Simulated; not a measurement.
**Run report: CH₄ClFGe, molecular dynamics (part 1 of 5)**

- system: CH₄ClFGe
- method: RKS PBE0/def2-SVP

It belongs to a series of runs on one base structure; here: dynamics from the highest image of the converged band. Figures and captions count atoms from 1; the log counts them from 0 in places.

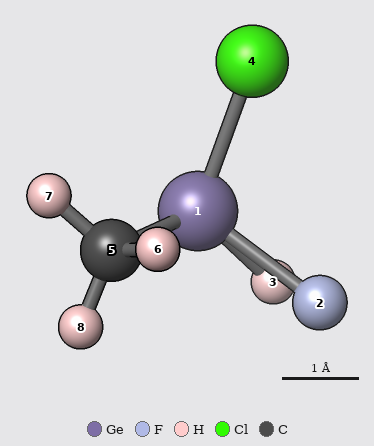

Fig. 1: The structure as given in the input (ball-and-stick view, seen at a tilt; atoms are numbered from 1 in the order of the input). Sticks mark near contacts. Bond lengths as drawn: Cl–Ge 2.17 Å, C–Ge 1.95 Å, C–H 1.10 Å, F–Ge 2.02 Å and Ge–H 1.63 Å.

Input
```yaml
crystal:
  periodic: [false, false, false]
  atoms:
    - { symbol: Ge, position_ang: [0.253027, 0.007894, -0.447715] }
    - { symbol: F, position_ang: [0.988336, -0.226309, 1.417981] }
    - { symbol: H, position_ang: [1.658317, 0.132288, 0.374551] }
    - { symbol: Cl, position_ang: [-1.155441, 1.655177, -0.285093] }
    - { symbol: C, position_ang: [-0.890082, -1.550144, -0.676882] }
    - { symbol: H, position_ang: [-1.560567, -1.61307, 0.193649] }
    - { symbol: H, position_ang: [-1.498475, -1.437041, -1.586156] }
    - { symbol: H, position_ang: [-0.281314, -2.462395, -0.747237] }
basis:
  gaussian: { orbitals: def2-SVP }
hamiltonian:
  xc: pbe0
md:
  timestep: 0.5
  n_steps: 200
  ensemble: nve
  temperature: 100.0
  initial_velocities: maxwell_boltzmann
  seed: 3916
```

Run on 2 threads of Arm Neoverse V2, 24 GiB of memory available, shared host.

Launch command:
```bash
dft run input.yaml --threads 2 --pin off --max-ram 3072MiB --backend cpu --events-out ev --progress --plain --runs-dir out
```

Log
```
Engine: dft, aarch64-unknown-linux-gnu
Functional definition: PBE0
  parameter a = 0.25
  parameter kappa = 0.804
  parameter beta = 0.06672455060314922
  exchange = (1 - a)*pbe_x(kappa = kappa, mu = beta*pi^2/3) + a*exact_x
  correlation = pbe_c(beta = beta)
1029 factors; integrals over basis functions are off by at most 3.2e-4 eV
mean field evaluation 1: about -72825.1574 eV, gradient 5.1e1 eV
mean field evaluation 2: about -72816.0146 eV, gradient 8.7e1 eV
mean field evaluation 4: about -72830.7222 eV, gradient 3.6e0 eV
mean field evaluation 8: about -72830.7636 eV, gradient 5.8e-2 eV
mean field -72830.76358467 eV, -2676.4811952720 hartree, gradient 4.8e-5 eV, S^2 0.000000; 0 other end points of the search recorded, 0 dependent functions left out
the calculation of the forces begins
reference -72830.76360843 eV, -2676.4811961452 hartree; 34, 34 occupied and 64, 64 virtual orbitals, 1029 factors
md step     0: t =     0.00 fs  T =   100.0 K  F+E_penalty+E_count = -72830.76358467 eV  E_kin = 0.077556 eV  conserved = -72830.68602867 eV  (26 SCF iters)
these checks for a lower state are left out or cut short: starts, cluster_reference, orbital_swaps, neighbouring_geometries, increment
1029 factors; integrals over basis functions are off by at most 3.3e-4 eV
mean field evaluation 16: about -72830.7491 eV, gradient 5.6e-1 eV
mean field -72830.76263628 eV, -2676.4811604195 hartree, gradient 2.4e-5 eV, S^2 0.000000; 0 other end points of the search recorded, 0 dependent functions left out
the calculation of the forces begins
reference -72830.76266006 eV, -2676.4811612933 hartree; 34, 34 occupied and 64, 64 virtual orbitals, 1029 factors
md step     1: t =     0.50 fs  T =    98.8 K  F+E_penalty+E_count = -72830.76263628 eV  E_kin = 0.076621 eV  conserved = -72830.68601486 eV  (25 SCF iters)
[... from here on the SCF iterations and repeated set-up lines of each step are left out, up to the last step ...]
md step     2: t =     1.00 fs  T =    94.9 K  F+E_penalty+E_count = -72830.75961176 eV  E_kin = 0.073637 eV  conserved = -72830.68597469 eV  (25 SCF iters)
md step     3: t =     1.50 fs  T =    89.3 K  F+E_penalty+E_count = -72830.75514914 eV  E_kin = 0.069230 eV  conserved = -72830.68591934 eV  (25 SCF iters)
md step     4: t =     2.00 fs  T =    82.9 K  F+E_penalty+E_count = -72830.75012734 eV  E_kin = 0.064264 eV  conserved = -72830.68586299 eV  (25 SCF iters)
md step     5: t =     2.50 fs  T =    76.9 K  F+E_penalty+E_count = -72830.74544247 eV  E_kin = 0.059624 eV  conserved = -72830.68581827 eV  (25 SCF iters)
md step     6: t =     3.00 fs  T =    72.2 K  F+E_penalty+E_count = -72830.74180831 eV  E_kin = 0.056015 eV  conserved = -72830.68579283 eV  (25 SCF iters)
md step     7: t =     3.50 fs  T =    69.4 K  F+E_penalty+E_count = -72830.73963454 eV  E_kin = 0.053847 eV  conserved = -72830.68578778 eV  (25 SCF iters)
md step     8: t =     4.00 fs  T =    68.6 K  F+E_penalty+E_count = -72830.73900955 eV  E_kin = 0.053212 eV  conserved = -72830.68579776 eV  (26 SCF iters)
md step     9: t =     4.50 fs  T =    69.6 K  F+E_penalty+E_count = -72830.73978577 eV  E_kin = 0.053973 eV  conserved = -72830.68581281 eV  (26 SCF iters)
md step    10: t =     5.00 fs  T =    72.1 K  F+E_penalty+E_count = -72830.74173773 eV  E_kin = 0.055916 eV  conserved = -72830.68582138 eV  (31 SCF iters)
md step    11: t =     5.50 fs  T =    76.0 K  F+E_penalty+E_count = -72830.74474503 eV  E_kin = 0.058931 eV  conserved = -72830.68581409 eV  (31 SCF iters)
md step    12: t =     6.00 fs  T =    81.4 K  F+E_penalty+E_count = -72830.74894197 eV  E_kin = 0.063156 eV  conserved = -72830.68578633 eV  (31 SCF iters)
md step    13: t =     6.50 fs  T =    89.0 K  F+E_penalty+E_count = -72830.75478369 eV  E_kin = 0.069042 eV  conserved = -72830.68574161 eV  (28 SCF iters)
md step    14: t =     7.00 fs  T =    99.7 K  F+E_penalty+E_count = -72830.76299126 eV  E_kin = 0.077301 eV  conserved = -72830.68569027 eV  (28 SCF iters)
md step    15: t =     7.50 fs  T =   114.4 K  F+E_penalty+E_count = -72830.77438505 eV  E_kin = 0.088736 eV  conserved = -72830.68564900 eV  (28 SCF iters)
md step    16: t =     8.00 fs  T =   134.1 K  F+E_penalty+E_count = -72830.78964265 eV  E_kin = 0.104010 eV  conserved = -72830.68563277 eV  (28 SCF iters)
md step    17: t =     8.50 fs  T =   159.1 K  F+E_penalty+E_count = -72830.80906683 eV  E_kin = 0.123414 eV  conserved = -72830.68565235 eV  (28 SCF iters)
md step    18: t =     9.00 fs  T =   189.2 K  F+E_penalty+E_count = -72830.83242840 eV  E_kin = 0.146716 eV  conserved = -72830.68571190 eV  (28 SCF iters)
md step    19: t =     9.50 fs  T =   223.2 K  F+E_penalty+E_count = -72830.85891739 eV  E_kin = 0.173107 eV  conserved = -72830.68581036 eV  (28 SCF iters)
md step    20: t =    10.00 fs  T =   259.5 K  F+E_penalty+E_count = -72830.88718275 eV  E_kin = 0.201239 eV  conserved = -72830.68594388 eV  (27 SCF iters)
md step    21: t =    10.50 fs  T =   295.7 K  F+E_penalty+E_count = -72830.91542257 eV  E_kin = 0.229318 eV  conserved = -72830.68610473 eV  (27 SCF iters)
md step    22: t =    11.00 fs  T =   329.1 K  F+E_penalty+E_count = -72830.94153755 eV  E_kin = 0.255264 eV  conserved = -72830.68627352 eV  (27 SCF iters)
md step    23: t =    11.50 fs  T =   357.2 K  F+E_penalty+E_count = -72830.96346098 eV  E_kin = 0.277057 eV  conserved = -72830.68640412 eV  (27 SCF iters)
md step    24: t =    12.00 fs  T =   378.3 K  F+E_penalty+E_count = -72830.97984706 eV  E_kin = 0.293427 eV  conserved = -72830.68642050 eV  (27 SCF iters)
md step    25: t =    12.50 fs  T =   393.1 K  F+E_penalty+E_count = -72830.99112066 eV  E_kin = 0.304868 eV  conserved = -72830.68625288 eV  (27 SCF iters)
md step    26: t =    13.00 fs  T =   405.4 K  F+E_penalty+E_count = -72831.00033993 eV  E_kin = 0.314421 eV  conserved = -72830.68591898 eV  (27 SCF iters)
md step    27: t =    13.50 fs  T =   421.8 K  F+E_penalty+E_count = -72831.01272549 eV  E_kin = 0.327134 eV  conserved = -72830.68559143 eV  (27 SCF iters)
md step    28: t =    14.00 fs  T =   448.1 K  F+E_penalty+E_count = -72831.03305763 eV  E_kin = 0.347533 eV  conserved = -72830.68552458 eV  (26 SCF iters)
md step    29: t =    14.50 fs  T =   485.2 K  F+E_penalty+E_count = -72831.06211013 eV  E_kin = 0.376273 eV  conserved = -72830.68583731 eV  (26 SCF iters)
md step    30: t =    15.00 fs  T =   527.0 K  F+E_penalty+E_count = -72831.09512889 eV  E_kin = 0.408756 eV  conserved = -72830.68637299 eV  (26 SCF iters)
md step    31: t =    15.50 fs  T =   563.9 K  F+E_penalty+E_count = -72831.12418887 eV  E_kin = 0.437368 eV  conserved = -72830.68682105 eV  (25 SCF iters)
md step    32: t =    16.00 fs  T =   587.7 K  F+E_penalty+E_count = -72831.14272604 eV  E_kin = 0.455766 eV  conserved = -72830.68695972 eV  (26 SCF iters)
md step    33: t =    16.50 fs  T =   595.8 K  F+E_penalty+E_count = -72831.14885029 eV  E_kin = 0.462082 eV  conserved = -72830.68676781 eV  (26 SCF iters)
md step    34: t =    17.00 fs  T =   592.3 K  F+E_penalty+E_count = -72831.14574634 eV  E_kin = 0.459378 eV  conserved = -72830.68636795 eV  (26 SCF iters)
md step    35: t =    17.50 fs  T =   585.3 K  F+E_penalty+E_count = -72831.13986166 eV  E_kin = 0.453939 eV  conserved = -72830.68592244 eV  (26 SCF iters)
md step    36: t =    18.00 fs  T =   583.9 K  F+E_penalty+E_count = -72831.13838565 eV  E_kin = 0.452816 eV  conserved = -72830.68556940 eV  (26 SCF iters)
md step    37: t =    18.50 fs  T =   595.2 K  F+E_penalty+E_count = -72831.14702371 eV  E_kin = 0.461617 eV  conserved = -72830.68540672 eV  (26 SCF iters)
md step    38: t =    19.00 fs  T =   622.6 K  F+E_penalty+E_count = -72831.16839443 eV  E_kin = 0.482902 eV  conserved = -72830.68549267 eV  (27 SCF iters)
md step    39: t =    19.50 fs  T =   664.4 K  F+E_penalty+E_count = -72831.20109734 eV  E_kin = 0.515259 eV  conserved = -72830.68583874 eV  (27 SCF iters)
md step    40: t =    20.00 fs  T =   713.3 K  F+E_penalty+E_count = -72831.23959149 eV  E_kin = 0.553205 eV  conserved = -72830.68638641 eV  (26 SCF iters)
md step    41: t =    20.50 fs  T =   758.6 K  F+E_penalty+E_count = -72831.27527426 eV  E_kin = 0.588311 eV  conserved = -72830.68696308 eV  (28 SCF iters)
md step    42: t =    21.00 fs  T =   789.1 K  F+E_penalty+E_count = -72831.29929779 eV  E_kin = 0.612019 eV  conserved = -72830.68727908 eV  (26 SCF iters)
md step    43: t =    21.50 fs  T =   799.4 K  F+E_penalty+E_count = -72831.30703472 eV  E_kin = 0.619991 eV  conserved = -72830.68704338 eV  (26 SCF iters)
md step    44: t =    22.00 fs  T =   794.3 K  F+E_penalty+E_count = -72831.30224829 eV  E_kin = 0.616002 eV  conserved = -72830.68624669 eV  (27 SCF iters)
md step    45: t =    22.50 fs  T =   788.4 K  F+E_penalty+E_count = -72831.29683089 eV  E_kin = 0.611447 eV  conserved = -72830.68538422 eV  (27 SCF iters)
md step    46: t =    23.00 fs  T =   797.1 K  F+E_penalty+E_count = -72831.30336709 eV  E_kin = 0.618208 eV  conserved = -72830.68515950 eV  (25 SCF iters)
md step    47: t =    23.50 fs  T =   824.3 K  F+E_penalty+E_count = -72831.32510085 eV  E_kin = 0.639333 eV  conserved = -72830.68576817 eV  (25 SCF iters)
md step    48: t =    24.00 fs  T =   859.4 K  F+E_penalty+E_count = -72831.35318861 eV  E_kin = 0.666514 eV  conserved = -72830.68667419 eV  (26 SCF iters)
md step    49: t =    24.50 fs  T =   885.9 K  F+E_penalty+E_count = -72831.37425049 eV  E_kin = 0.687041 eV  conserved = -72830.68720969 eV  (27 SCF iters)
md step    50: t =    25.00 fs  T =   893.5 K  F+E_penalty+E_count = -72831.38011968 eV  E_kin = 0.692974 eV  conserved = -72830.68714550 eV  (26 SCF iters)
md step    51: t =    25.50 fs  T =   883.1 K  F+E_penalty+E_count = -72831.37159557 eV  E_kin = 0.684925 eV  conserved = -72830.68667091 eV  (25 SCF iters)
md step    52: t =    26.00 fs  T =   863.7 K  F+E_penalty+E_count = -72831.35594042 eV  E_kin = 0.669848 eV  conserved = -72830.68609286 eV  (26 SCF iters)
md step    53: t =    26.50 fs  T =   846.6 K  F+E_penalty+E_count = -72831.34224437 eV  E_kin = 0.656599 eV  conserved = -72830.68564492 eV  (26 SCF iters)
md step    54: t =    27.00 fs  T =   841.0 K  F+E_penalty+E_count = -72831.33766946 eV  E_kin = 0.652218 eV  conserved = -72830.68545158 eV  (25 SCF iters)
md step    55: t =    27.50 fs  T =   850.7 K  F+E_penalty+E_count = -72831.34531707 eV  E_kin = 0.659756 eV  conserved = -72830.68556116 eV  (26 SCF iters)
md step    56: t =    28.00 fs  T =   873.5 K  F+E_penalty+E_count = -72831.36339948 eV  E_kin = 0.677438 eV  conserved = -72830.68596138 eV  (26 SCF iters)
md step    57: t =    28.50 fs  T =   901.2 K  F+E_penalty+E_count = -72831.38551897 eV  E_kin = 0.698962 eV  conserved = -72830.68655676 eV  (26 SCF iters)
md step    58: t =    29.00 fs  T =   922.2 K  F+E_penalty+E_count = -72831.40238139 eV  E_kin = 0.715259 eV  conserved = -72830.68712237 eV  (27 SCF iters)
md step    59: t =    29.50 fs  T =   926.0 K  F+E_penalty+E_count = -72831.40550468 eV  E_kin = 0.718193 eV  conserved = -72830.68731204 eV  (26 SCF iters)
md step    60: t =    30.00 fs  T =   909.9 K  F+E_penalty+E_count = -72831.39251708 eV  E_kin = 0.705672 eV  conserved = -72830.68684525 eV  (27 SCF iters)
md step    61: t =    30.50 fs  T =   883.4 K  F+E_penalty+E_count = -72831.37099826 eV  E_kin = 0.685126 eV  conserved = -72830.68587209 eV  (26 SCF iters)
md step    62: t =    31.00 fs  T =   864.7 K  F+E_penalty+E_count = -72831.35571052 eV  E_kin = 0.670606 eV  conserved = -72830.68510460 eV  (26 SCF iters)
md step    63: t =    31.50 fs  T =   867.5 K  F+E_penalty+E_count = -72831.35800317 eV  E_kin = 0.672772 eV  conserved = -72830.68523161 eV  (28 SCF iters)
md step    64: t =    32.00 fs  T =   889.5 K  F+E_penalty+E_count = -72831.37599968 eV  E_kin = 0.689868 eV  conserved = -72830.68613134 eV  (26 SCF iters)
md step    65: t =    32.50 fs  T =   914.5 K  F+E_penalty+E_count = -72831.39630279 eV  E_kin = 0.709288 eV  conserved = -72830.68701514 eV  (26 SCF iters)
md step    66: t =    33.00 fs  T =   925.8 K  F+E_penalty+E_count = -72831.40531429 eV  E_kin = 0.718034 eV  conserved = -72830.68727999 eV  (26 SCF iters)
md step    67: t =    33.50 fs  T =   917.4 K  F+E_penalty+E_count = -72831.39839374 eV  E_kin = 0.711476 eV  conserved = -72830.68691748 eV  (26 SCF iters)
md step    68: t =    34.00 fs  T =   895.2 K  F+E_penalty+E_count = -72831.38054856 eV  E_kin = 0.694283 eV  conserved = -72830.68626598 eV  (26 SCF iters)
md step    69: t =    34.50 fs  T =   871.6 K  F+E_penalty+E_count = -72831.36161055 eV  E_kin = 0.675944 eV  conserved = -72830.68566673 eV  (26 SCF iters)
md step    70: t =    35.00 fs  T =   858.2 K  F+E_penalty+E_count = -72831.35091638 eV  E_kin = 0.665590 eV  conserved = -72830.68532663 eV  (26 SCF iters)
md step    71: t =    35.50 fs  T =   862.0 K  F+E_penalty+E_count = -72831.35385482 eV  E_kin = 0.668525 eV  conserved = -72830.68533026 eV  (24 SCF iters)
md step    72: t =    36.00 fs  T =   882.8 K  F+E_penalty+E_count = -72831.37036568 eV  E_kin = 0.684687 eV  conserved = -72830.68567894 eV  (26 SCF iters)
md step    73: t =    36.50 fs  T =   913.7 K  F+E_penalty+E_count = -72831.39491732 eV  E_kin = 0.708623 eV  conserved = -72830.68629394 eV  (25 SCF iters)
md step    74: t =    37.00 fs  T =   942.5 K  F+E_penalty+E_count = -72831.41792131 eV  E_kin = 0.730942 eV  conserved = -72830.68697946 eV  (25 SCF iters)
md step    75: t =    37.50 fs  T =   956.3 K  F+E_penalty+E_count = -72831.42905024 eV  E_kin = 0.741653 eV  conserved = -72830.68739725 eV  (25 SCF iters)
md step    76: t =    38.00 fs  T =   948.2 K  F+E_penalty+E_count = -72831.42257687 eV  E_kin = 0.735399 eV  conserved = -72830.68717769 eV  (26 SCF iters)
md step    77: t =    38.50 fs  T =   923.8 K  F+E_penalty+E_count = -72831.40271328 eV  E_kin = 0.716451 eV  conserved = -72830.68626180 eV  (26 SCF iters)
md step    78: t =    39.00 fs  T =   900.8 K  F+E_penalty+E_count = -72831.38384975 eV  E_kin = 0.698627 eV  conserved = -72830.68522283 eV  (25 SCF iters)
md step    79: t =    39.50 fs  T =   898.3 K  F+E_penalty+E_count = -72831.38165073 eV  E_kin = 0.696709 eV  conserved = -72830.68494185 eV  (26 SCF iters)
md step    80: t =    40.00 fs  T =   921.4 K  F+E_penalty+E_count = -72831.40029114 eV  E_kin = 0.714615 eV  conserved = -72830.68567660 eV  (30 SCF iters)
md step    81: t =    40.50 fs  T =   956.8 K  F+E_penalty+E_count = -72831.42880026 eV  E_kin = 0.742049 eV  conserved = -72830.68675101 eV  (30 SCF iters)
md step    82: t =    41.00 fs  T =   984.3 K  F+E_penalty+E_count = -72831.45069904 eV  E_kin = 0.763355 eV  conserved = -72830.68734453 eV  (30 SCF iters)
md step    83: t =    41.50 fs  T =   991.5 K  F+E_penalty+E_count = -72831.45619210 eV  E_kin = 0.768978 eV  conserved = -72830.68721413 eV  (30 SCF iters)
md step    84: t =    42.00 fs  T =   979.7 K  F+E_penalty+E_count = -72831.44640814 eV  E_kin = 0.759783 eV  conserved = -72830.68662485 eV  (28 SCF iters)
md step    85: t =    42.50 fs  T =   959.2 K  F+E_penalty+E_count = -72831.42990284 eV  E_kin = 0.743948 eV  conserved = -72830.68595496 eV  (30 SCF iters)
md step    86: t =    43.00 fs  T =   943.1 K  F+E_penalty+E_count = -72831.41691131 eV  E_kin = 0.731437 eV  conserved = -72830.68547457 eV  (30 SCF iters)
md step    87: t =    43.50 fs  T =   940.8 K  F+E_penalty+E_count = -72831.41495014 eV  E_kin = 0.729632 eV  conserved = -72830.68531781 eV  (31 SCF iters)
md step    88: t =    44.00 fs  T =   955.4 K  F+E_penalty+E_count = -72831.42647861 eV  E_kin = 0.740954 eV  conserved = -72830.68552426 eV  (31 SCF iters)
md step    89: t =    44.50 fs  T =   982.7 K  F+E_penalty+E_count = -72831.44819753 eV  E_kin = 0.762143 eV  conserved = -72830.68605481 eV  (30 SCF iters)
md step    90: t =    45.00 fs  T =  1012.3 K  F+E_penalty+E_count = -72831.47182034 eV  E_kin = 0.785068 eV  conserved = -72830.68675248 eV  (30 SCF iters)
md step    91: t =    45.50 fs  T =  1030.8 K  F+E_penalty+E_count = -72831.48677371 eV  E_kin = 0.799468 eV  conserved = -72830.68730535 eV  (30 SCF iters)
md step    92: t =    46.00 fs  T =  1028.8 K  F+E_penalty+E_count = -72831.48520903 eV  E_kin = 0.797899 eV  conserved = -72830.68730989 eV  (30 SCF iters)
md step    93: t =    46.50 fs  T =  1007.6 K  F+E_penalty+E_count = -72831.46799454 eV  E_kin = 0.781424 eV  conserved = -72830.68657009 eV  (30 SCF iters)
md step    94: t =    47.00 fs  T =   981.9 K  F+E_penalty+E_count = -72831.44704998 eV  E_kin = 0.761554 eV  conserved = -72830.68549601 eV  (30 SCF iters)
md step    95: t =    47.50 fs  T =   971.8 K  F+E_penalty+E_count = -72831.43870244 eV  E_kin = 0.753717 eV  conserved = -72830.68498524 eV  (30 SCF iters)
md step    96: t =    48.00 fs  T =   986.4 K  F+E_penalty+E_count = -72831.45055306 eV  E_kin = 0.765027 eV  conserved = -72830.68552573 eV  (31 SCF iters)
md step    97: t =    48.50 fs  T =  1016.0 K  F+E_penalty+E_count = -72831.47456149 eV  E_kin = 0.787959 eV  conserved = -72830.68660297 eV  (30 SCF iters)
md step    98: t =    49.00 fs  T =  1040.6 K  F+E_penalty+E_count = -72831.49434786 eV  E_kin = 0.807025 eV  conserved = -72830.68732271 eV  (30 SCF iters)
md step    99: t =    49.50 fs  T =  1045.7 K  F+E_penalty+E_count = -72831.49829454 eV  E_kin = 0.810999 eV  conserved = -72830.68729589 eV  (30 SCF iters)
md step   100: t =    50.00 fs  T =  1030.4 K  F+E_penalty+E_count = -72831.48589083 eV  E_kin = 0.799159 eV  conserved = -72830.68673183 eV  (30 SCF iters)
md step   101: t =    50.50 fs  T =  1004.6 K  F+E_penalty+E_count = -72831.46518148 eV  E_kin = 0.779146 eV  conserved = -72830.68603540 eV  (31 SCF iters)
md step   102: t =    51.00 fs  T =   981.5 K  F+E_penalty+E_count = -72831.44673518 eV  E_kin = 0.761221 eV  conserved = -72830.68551419 eV  (30 SCF iters)
md step   103: t =    51.50 fs  T =   971.4 K  F+E_penalty+E_count = -72831.43868328 eV  E_kin = 0.753362 eV  conserved = -72830.68532106 eV  (28 SCF iters)
md step   104: t =    52.00 fs  T =   978.1 K  F+E_penalty+E_count = -72831.44407255 eV  E_kin = 0.758576 eV  conserved = -72830.68549621 eV  (30 SCF iters)
md step   105: t =    52.50 fs  T =   998.1 K  F+E_penalty+E_count = -72831.46011300 eV  E_kin = 0.774115 eV  conserved = -72830.68599815 eV  (30 SCF iters)
md step   106: t =    53.00 fs  T =  1021.5 K  F+E_penalty+E_count = -72831.47891793 eV  E_kin = 0.792232 eV  conserved = -72830.68668555 eV  (30 SCF iters)
md step   107: t =    53.50 fs  T =  1035.0 K  F+E_penalty+E_count = -72831.48996372 eV  E_kin = 0.802690 eV  conserved = -72830.68727415 eV  (29 SCF iters)
md step   108: t =    54.00 fs  T =  1028.1 K  F+E_penalty+E_count = -72831.48472460 eV  E_kin = 0.797356 eV  conserved = -72830.68736860 eV  (30 SCF iters)
md step   109: t =    54.50 fs  T =  1000.5 K  F+E_penalty+E_count = -72831.46264061 eV  E_kin = 0.775927 eV  conserved = -72830.68671381 eV  (30 SCF iters)
md step   110: t =    55.00 fs  T =   965.5 K  F+E_penalty+E_count = -72831.43440845 eV  E_kin = 0.748799 eV  conserved = -72830.68560991 eV  (30 SCF iters)
md step   111: t =    55.50 fs  T =   943.8 K  F+E_penalty+E_count = -72831.41688927 eV  E_kin = 0.731956 eV  conserved = -72830.68493309 eV  (31 SCF iters)
md step   112: t =    56.00 fs  T =   947.5 K  F+E_penalty+E_count = -72831.42017001 eV  E_kin = 0.734847 eV  conserved = -72830.68532252 eV  (31 SCF iters)
```

The PBE0/def2-SVP dynamics run behind this (8 atoms in its input) took 6.9 min of wall time on 2 threads of Arm Neoverse V2. The machine was shared with other jobs. The program was a development build.
